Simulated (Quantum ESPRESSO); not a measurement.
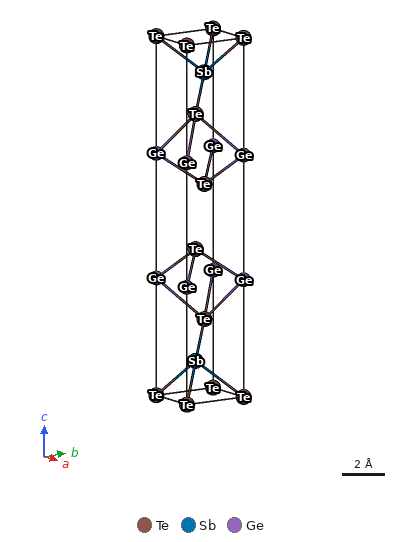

*The structure as given in the input (ball-and-stick view of the cell of the calculation, seen slightly off an axis). An atom can appear more than once, as a periodic image.*

Near neighbours in the periodic cell (some may lie outside the picture): Te has 6 Sb at 3.05 Å; Sb has 6 Te at 2.99 to 3.05 Å; Te has 3 Ge at 3.20 Å and 3 Sb at 2.99 Å; Ge has 6 Te at 2.90 to 3.20 Å; Te has 3 Ge at 2.90 Å.

# Run report: Ge2Sb2Te5, relaxation of cell and atoms (part 1 of 2)

The run: relaxation of cell and atoms of Ge2Sb2Te5 (P-3m1, 9 atoms in the cell). Method and program: Kohn-Sham DFT of a periodic cell, PBE, SSSP 1.3 efficiency PBE, no spin polarisation (Quantum ESPRESSO 7.5).

The structure was built on a prototype by a generator; it need not be a known phase.

## Output
```
This program is part of the open-source Quantum ESPRESSO suite
     for quantum simulation of materials; please cite
         "P. Giannozzi et al., J. Phys.:Condens. Matter 21 395502 (2009);
         "P. Giannozzi et al., J. Phys.:Condens. Matter 29 465901 (2017);
         "P. Giannozzi et al., J. Chem. Phys. 152 154105 (2020);
          URL
     in publications or presentations arising from this work. More details at

     Message from routine setup:
     using ibrav=0 with symmetry is DISCOURAGED, use correct ibrav instead

     K-points division:     npool     =       2
     Subspace diagonalization in iterative solution of the eigenvalue problem:
     a serial algorithm will be used

     --------------------
     sticks:   dense  smooth     PW     G-vecs:    dense   smooth      PW
     Min         972     477    141               140172    49575    7595
     Max         973     478    142               140173    49596    7602
     Sum        1945     955    283               280345    99171   15197

     Using Slab Decomposition

     bravais-lattice index     =            0
     lattice parameter (alat)  =       7.9841  a.u.
     unit-cell volume          =    1798.5310 (a.u.)^3
     number of atoms/cell      =            9
     number of atomic types    =            3
     number of electrons       =        88.00
     number of Kohn-Sham states=           57
     kinetic-energy cutoff     =      55.0000  Ry
     charge density cutoff     =     440.0000  Ry
     scf convergence threshold =      1.8E-09
     mixing beta               =       0.5000
     number of iterations used =            8  plain     mixing
     energy convergence thresh.=      1.0E-05
     force convergence thresh. =      4.0E-04
     press convergence thresh. =      3.0E-01
     Exchange-correlation=  SLA  PW   PBX  PBC
                           (   1   4   3   4   0   0   0)
     nstep                     =           40

     celldm(1)=   7.984093  celldm(2)=   0.000000  celldm(3)=   0.000000
     celldm(4)=   0.000000  celldm(5)=   0.000000  celldm(6)=   0.000000

     crystal axes: (cart. coord. in units of alat)
               a(1) = (   1.000000   0.000000   0.000000 )
               a(2) = (  -0.500000   0.866025   0.000000 )
               a(3) = (   0.000000   0.000000   4.080473 )

     reciprocal axes: (cart. coord. in units 2 pi/alat)
               b(1) = (  1.000000  0.577350 -0.000000 )
               b(2) = (  0.000000  1.154701  0.000000 )
               b(3) = (  0.000000 -0.000000  0.245070 )

     PseudoPot. # 1 for Te read from file:
     Te_pbe_v1.uspp.F.UPF
     Pseudo is Ultrasoft + core correction, Zval =  6.0
     Generated by new atomic code, or converted to UPF format
     Using radial grid of  891 points,  5 beta functions with:
                l(1) =   0
                l(2) =   0
                l(3) =   1
                l(4) =   1
                l(5) =   2
     Q(r) pseudized with  6 coefficients,  rinner =    1.800   1.800   1.800
                                                       1.800   1.800

     PseudoPot. # 2 for Sb read from file:
     sb_pbe_v1.4.uspp.F.UPF
     Pseudo is Ultrasoft + core correction, Zval = 15.0
     Generated by new atomic code, or converted to UPF format
     Using radial grid of  891 points,  6 beta functions with:
                l(1) =   0
                l(2) =   0
                l(3) =   1
                l(4) =   1
                l(5) =   2
                l(6) =   2
     Q(r) pseudized with  8 coefficients,  rinner =    1.350   1.350   1.350
                                                       1.350   1.350

     PseudoPot. # 3 for Ge read from file:
     ge_pbe_v1.4.uspp.F.UPF
     Pseudo is Ultrasoft + core correction, Zval = 14.0
     Generated by new atomic code, or converted to UPF format
     Using radial grid of  873 points,  6 beta functions with:
                l(1) =   0
                l(2) =   0
                l(3) =   1
                l(4) =   1
                l(5) =   2
                l(6) =   2
     Q(r) pseudized with  8 coefficients,  rinner =    1.400   1.400   1.400
                                                       1.400   1.400

     atomic species   valence    mass     pseudopotential
     Te                6.00   127.60000     Te( 1.00)
     Sb               15.00   121.76000     Sb( 1.00)
     Ge               14.00    72.63000     Ge( 1.00)

     12 Sym. Ops., with inversion, found

   Cartesian axes

     site n.     atom                  positions (alat units)
         1        Te     tau(   1) = (   0.0000000   0.0000000   0.0000000  )
         2        Sb     tau(   2) = (   0.5000000   0.2886751   0.4329382  )
         3        Sb     tau(   3) = (  -0.0000000   0.5773503   3.6475351  )
         4        Te     tau(   4) = (  -0.0000000   0.5773503   0.8426178  )
         5        Te     tau(   5) = (   0.5000000   0.2886751   3.2378556  )
         6        Ge     tau(   6) = (   0.0000000   0.0000000   1.3322746  )
         7        Ge     tau(   7) = (   0.0000000   0.0000000   2.7481988  )
         8        Te     tau(   8) = (   0.5000000   0.2886751   1.7027815  )
         9        Te     tau(   9) = (  -0.0000000   0.5773503   2.3776918  )

     number of k points=    24  Gaussian smearing, width (Ry)=  0.0037
                       cart. coord. in units 2pi/alat
        k(    1) = (   0.0000000   0.0000000   0.0000000), wk =   0.0123457
        k(    2) = (   0.0000000   0.0000000  -0.1225348), wk =   0.0123457
        k(    3) = (   0.0000000   0.1283001   0.0000000), wk =   0.0740741
        k(    4) = (   0.0000000   0.1283001  -0.1225348), wk =   0.0740741
        k(    5) = (   0.0000000   0.2566001   0.0000000), wk =   0.0740741
        k(    6) = (   0.0000000   0.2566001  -0.1225348), wk =   0.0740741
        k(    7) = (   0.0000000   0.3849002   0.0000000), wk =   0.0740741
        k(    8) = (   0.0000000   0.3849002  -0.1225348), wk =   0.0740741
        k(    9) = (   0.0000000   0.5132002   0.0000000), wk =   0.0740741
        k(   10) = (   0.0000000   0.5132002  -0.1225348), wk =   0.0740741
        k(   11) = (   0.1111111   0.1924501   0.0000000), wk =   0.0740741
        k(   12) = (   0.1111111   0.1924501  -0.1225348), wk =   0.0740741
        k(   13) = (   0.1111111   0.3207501   0.0000000), wk =   0.1481481
        k(   14) = (   0.1111111   0.3207501  -0.1225348), wk =   0.1481481
        k(   15) = (   0.1111111   0.4490502   0.0000000), wk =   0.1481481
        k(   16) = (   0.1111111   0.4490502  -0.1225348), wk =   0.1481481
        k(   17) = (   0.1111111   0.5773503   0.0000000), wk =   0.0740741
        k(   18) = (   0.1111111   0.5773503  -0.1225348), wk =   0.0740741
        k(   19) = (   0.2222222   0.3849002   0.0000000), wk =   0.0740741
        k(   20) = (   0.2222222   0.3849002  -0.1225348), wk =   0.0740741
        k(   21) = (   0.2222222   0.5132002   0.0000000), wk =   0.1481481
        k(   22) = (   0.2222222   0.5132002  -0.1225348), wk =   0.1481481
        k(   23) = (   0.3333333   0.5773503   0.0000000), wk =   0.0246914
        k(   24) = (   0.3333333   0.5773503  -0.1225348), wk =   0.0246914

     Dense  grid:   280345 G-vectors     FFT dimensions: (  54,  54, 225)

     Smooth grid:    99171 G-vectors     FFT dimensions: (  40,  40, 160)

     Initial potential from superposition of free atoms

     starting charge      85.9971, renormalised to      88.0000
     Starting wfcs are   56 randomized atomic wfcs +    1 random wfcs

     Self-consistent Calculation

     iteration #  1     ecut=    55.00 Ry     beta= 0.50
     Davidson diagonalization with overlap
     ethr =  1.00E-02,  avg # of iterations =  7.7

     total energy              =    -705.75963233 Ry
     estimated scf accuracy    <     322.69833952 Ry

     iteration #  2     ecut=    55.00 Ry     beta= 0.50
     Davidson diagonalization with overlap
     c_bands:  1 eigenvalues not converged
     c_bands:  3 eigenvalues not converged
     c_bands:  4 eigenvalues not converged
     c_bands:  1 eigenvalues not converged
     c_bands:  1 eigenvalues not converged
     c_bands:  2 eigenvalues not converged
     c_bands:  1 eigenvalues not converged
     ethr =  1.00E-02,  avg # of iterations = 19.6

     total energy              =    -899.42936306 Ry
     estimated scf accuracy    <    3511.96687264 Ry

     iteration #  3     ecut=    55.00 Ry     beta= 0.50
     Davidson diagonalization with overlap
     ethr =  1.00E-02,  avg # of iterations = 15.8

     total energy              =    -931.28987396 Ry
     estimated scf accuracy    <     506.46265533 Ry

     iteration #  4     ecut=    55.00 Ry     beta= 0.50
     Davidson diagonalization with overlap
     ethr =  1.00E-02,  avg # of iterations =  4.7

     total energy              =    -931.15824838 Ry
     estimated scf accuracy    <     210.49465330 Ry

     iteration #  5     ecut=    55.00 Ry     beta= 0.50
     Davidson diagonalization with overlap
     ethr =  1.00E-02,  avg # of iterations =  5.0

     total energy              =    -929.61004859 Ry
     estimated scf accuracy    <      74.34807525 Ry

     iteration #  6     ecut=    55.00 Ry     beta= 0.50
     Davidson diagonalization with overlap
     ethr =  1.00E-02,  avg # of iterations =  3.0

     total energy              =    -929.67101556 Ry
     estimated scf accuracy    <      19.17821952 Ry

     iteration #  7     ecut=    55.00 Ry     beta= 0.50
     Davidson diagonalization with overlap
     ethr =  1.00E-02,  avg # of iterations =  2.0

     total energy              =    -929.98733675 Ry
     estimated scf accuracy    <       4.46008736 Ry

     iteration #  8     ecut=    55.00 Ry     beta= 0.50
     Davidson diagonalization with overlap
     ethr =  5.07E-03,  avg # of iterations =  1.9

     total energy              =    -929.83841496 Ry
     estimated scf accuracy    <       4.57646250 Ry

     iteration #  9     ecut=    55.00 Ry     beta= 0.50
     Davidson diagonalization with overlap
     ethr =  5.07E-03,  avg # of iterations =  1.4

     total energy              =    -929.70253392 Ry
     estimated scf accuracy    <       2.33831320 Ry

     iteration # 10     ecut=    55.00 Ry     beta= 0.50
     Davidson diagonalization with overlap
     ethr =  2.66E-03,  avg # of iterations =  2.6

     total energy              =    -929.73179930 Ry
     estimated scf accuracy    <       0.48018306 Ry

[... 139 further cycles ...]
     iteration # 17     ecut=    55.00 Ry     beta= 0.50
     Davidson diagonalization with overlap
     ethr =  2.38E-05,  avg # of iterations =  2.9

     total energy              =    -929.76382601 Ry
     estimated scf accuracy    <       0.00406397 Ry

     iteration # 18     ecut=    55.00 Ry     beta= 0.50
     Davidson diagonalization with overlap
     ethr =  4.62E-06,  avg # of iterations =  2.7

     total energy              =    -929.76401015 Ry
     estimated scf accuracy    <       0.00147251 Ry

     iteration # 19     ecut=    55.00 Ry     beta= 0.50
     Davidson diagonalization with overlap
     ethr =  1.67E-06,  avg # of iterations =  3.2

     total energy              =    -929.76394284 Ry
     estimated scf accuracy    <       0.00055297 Ry

     iteration # 20     ecut=    55.00 Ry     beta= 0.50
     Davidson diagonalization with overlap
     ethr =  6.28E-07,  avg # of iterations =  1.6

     total energy              =    -929.76396134 Ry
     estimated scf accuracy    <       0.00005637 Ry

     iteration # 21     ecut=    55.00 Ry     beta= 0.50
     Davidson diagonalization with overlap
     ethr =  6.41E-08,  avg # of iterations =  3.0

     total energy              =    -929.76397001 Ry
     estimated scf accuracy    <       0.00000063 Ry

     iteration # 22     ecut=    55.00 Ry     beta= 0.50
     Davidson diagonalization with overlap
     ethr =  7.14E-10,  avg # of iterations =  4.0

     total energy              =    -929.76397052 Ry
     estimated scf accuracy    <       0.00000024 Ry

     iteration # 23     ecut=    55.00 Ry     beta= 0.50
     Davidson diagonalization with overlap
     ethr =  2.72E-10,  avg # of iterations =  2.0

     total energy              =    -929.76397055 Ry
     estimated scf accuracy    <       0.00000001 Ry

     iteration # 24     ecut=    55.00 Ry     beta= 0.50
     Davidson diagonalization with overlap
     ethr =  1.21E-11,  avg # of iterations =  2.3

     total energy              =    -929.76397055 Ry
     estimated scf accuracy    <          2.1E-09 Ry

     iteration # 25     ecut=    55.00 Ry     beta= 0.50
     Davidson diagonalization with overlap
     ethr =  2.43E-12,  avg # of iterations =  2.5

     total energy              =    -929.76397055 Ry
     estimated scf accuracy    <          3.8E-10 Ry

     iteration # 26     ecut=    55.00 Ry     beta= 0.50
     Davidson diagonalization with overlap
     ethr =  4.37E-13,  avg # of iterations =  2.2

     End of self-consistent calculation

          k = 0.0000 0.0000 0.0000 ( 13209 PWs)   bands (ev):

   -22.6940 -22.6940 -22.6938 -22.6938 -22.6897 -22.6893 -22.6877 -22.6877
   -22.6874 -22.6874 -17.6620 -17.6620 -17.6620 -17.6620 -17.6517 -17.6517
   -17.6517 -17.6517 -17.6482 -17.6482  -6.1962  -5.8162  -5.2205  -4.7756
    -4.5720  -2.0252  -0.8588   0.6794   0.7885   4.3796   4.9583   4.9583
     5.0918   5.0918   5.1190   5.6367   5.6367   5.6390   5.6390   5.8119
     5.8119   5.9112   6.0911   7.1079   7.3270   7.3270   7.4525   8.2517
     8.2517   8.3235   9.0593   9.0942   9.0942   9.3596   9.5420   9.5420
    11.2152

          k =-0.0000 0.0000-0.1177 ( 13244 PWs)   bands (ev):

   -22.6940 -22.6940 -22.6938 -22.6938 -22.6897 -22.6893 -22.6877 -22.6877
   -22.6874 -22.6874 -17.6620 -17.6620 -17.6620 -17.6620 -17.6517 -17.6517
   -17.6517 -17.6517 -17.6482 -17.6482  -6.1929  -5.8332  -5.0431  -5.0391
    -4.4630  -2.0744  -0.7296   0.3212   1.0786   4.2595   4.9584   4.9584
     5.0917   5.0917   5.4693   5.5406   5.5909   5.5909   5.7365   5.7365
     5.7575   5.7575   6.2199   7.0907   7.3466   7.3466   7.4606   8.1918
     8.1918   8.3348   9.0153   9.3208   9.3208   9.3517   9.3517   9.3960
    11.2323

          k = 0.0000 0.1271 0.0000 ( 13205 PWs)   bands (ev):

   -22.6940 -22.6939 -22.6934 -22.6932 -22.6894 -22.6890 -22.6880 -22.6878
   -22.6877 -22.6874 -17.6622 -17.6622 -17.6617 -17.6617 -17.6518 -17.6518
   -17.6517 -17.6517 -17.6480 -17.6480  -6.0854  -5.7122  -5.1223  -4.6835
    -4.5033  -2.0052  -0.9000   0.4951   0.6431   3.8671   4.2565   4.3805
     4.5946   4.6251   4.8356   4.8656   5.4086   5.4763   5.5110   5.8600
     5.9248   6.1020   6.6256   7.0897   7.5133   7.5282   7.7713   8.2553
     8.3905   8.7788   9.1236   9.3768   9.5195   9.5955   9.7041   9.9088
    11.2277

          k = 0.0000 0.1271-0.1177 ( 13202 PWs)   bands (ev):

   -22.6940 -22.6939 -22.6934 -22.6932 -22.6894 -22.6890 -22.6880 -22.6878
   -22.6877 -22.6874 -17.6622 -17.6622 -17.6617 -17.6617 -17.6518 -17.6518
   -17.6517 -17.6517 -17.6480 -17.6480  -6.0821  -5.7287  -4.9482  -4.9456
    -4.3938  -2.0476  -0.8018   0.2548   0.8244   3.8705   4.2749   4.3391
     4.5927   4.6682   4.8431   4.8744   5.2684   5.3806   5.6437   5.8159
     6.0721   6.1342   6.5513   7.1172   7.4453   7.5137   7.8200   8.2785
     8.4500   8.6675   9.2196   9.3091   9.3852   9.7277   9.7665   9.8547
    11.2243

          k = 0.0000 0.2542 0.0000 ( 13153 PWs)   bands (ev):

   -22.6943 -22.6941 -22.6919 -22.6918 -22.6890 -22.6887 -22.6882 -22.6881
   -22.6881 -22.6875 -17.6627 -17.6627 -17.6611 -17.6611 -17.6522 -17.6522
   -17.6516 -17.6516 -17.6475 -17.6475  -5.7611  -5.4125  -4.8422  -4.4265
    -4.3219  -2.0077  -1.1309   0.0133   0.2065   2.7426   3.2327   3.6847
     3.8691   4.0497   4.3598   4.4185   4.9408   5.0045   5.2734   5.4317
     5.7887   5.8078   6.3651   6.9458   7.5960   7.7667   8.0274   8.7800
     8.8586   9.3285   9.5899   9.7472   9.7534  10.2209  10.2668  10.5375
    10.9423

          k = 0.0000 0.2542-0.1177 ( 13168 PWs)   bands (ev):

   -22.6943 -22.6941 -22.6919 -22.6918 -22.6890 -22.6887 -22.6882 -22.6881
   -22.6881 -22.6875 -17.6627 -17.6627 -17.6611 -17.6611 -17.6522 -17.6522
   -17.6516 -17.6516 -17.6475 -17.6475  -5.7580  -5.4273  -4.6907  -4.6726
    -4.2102  -2.0294  -1.1031  -0.0054   0.2121   2.7278   3.3403   3.6011
     3.7697   4.0509   4.4137   4.4954   4.9374   5.0177   5.2665   5.3417
     5.7822   5.9666   6.3429   6.6842   7.7277   7.7993   8.2815   8.6879
     8.7673   9.2110   9.3952   9.7252   9.9483  10.1354  10.5193  10.6699
    10.7861

          k = 0.0000 0.3813 0.0000 ( 13136 PWs)   bands (ev):
```

Timing: the PBE cell relaxation behind this (9 atoms in its input) took 44 min (wall time) on 4 MPI ranks of Intel Xeon Platinum 8375C (Ice Lake). The command was `OMP_NUM_THREADS=1 mpirun -n 4 pw.x -nk 2 -in pw.in > pw.out`. The host was shared with other jobs, which can slow a run.
